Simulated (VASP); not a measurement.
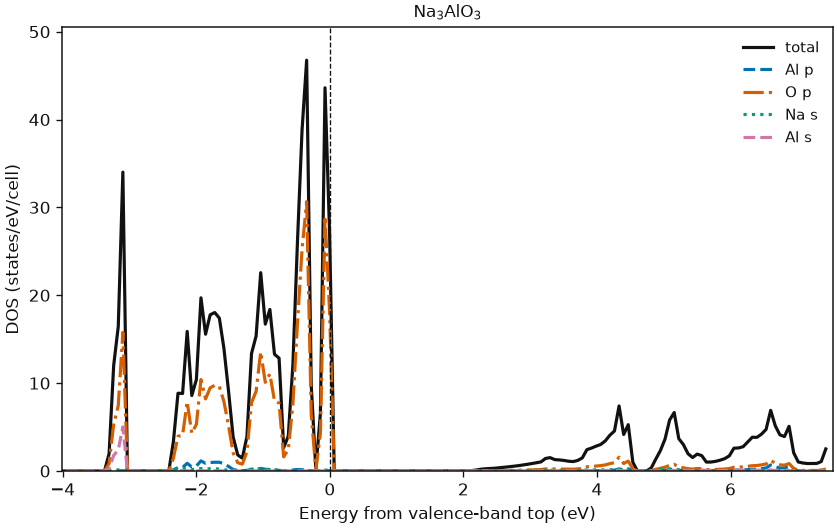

What does this figure show?

Density of states of Na3AlO3, space group P6_3/m, 14 atoms in the cell (a = 6.974 Å, c = 4.917 Å (hexagonal axes)). Computed with VASP 6.6.1: PBE, VASP PAW PBE potentials, release 64 (Na_pv, Al, O), no spin polarisation, no spin-orbit coupling, 4×4×6 k mesh in the self-consistent step, 520 eV cutoff, Gaussian smearing of 0.03 eV. Energies are counted from the top of the valence band. The partial curves are projected inside the PAW spheres; the rest of the total lies in parts that aren't drawn and between the spheres.

There is a gap; over the k points computed it is 2.01 eV. By projected weight, the top eV of the valence band is O p almost alone (inside the spheres). The tallest peak in the window is at −0.3 eV; by projected weight it is O p almost alone (inside the spheres).

The density of states was taken on a 6×6×9 mesh with the tetrahedron method. LDA, GGA and most meta-GGA functionals understate gaps. The cell was built by a generator and needn't be a form met in nature.

The VASP run behind this (14 atoms in its input) took 63 s (wall time) on 8 MPI ranks of AMD EPYC 9R45 (Zen 5). Command: `mpirun -np 8 vasp_std > vasp.out`. The host was shared with other jobs.
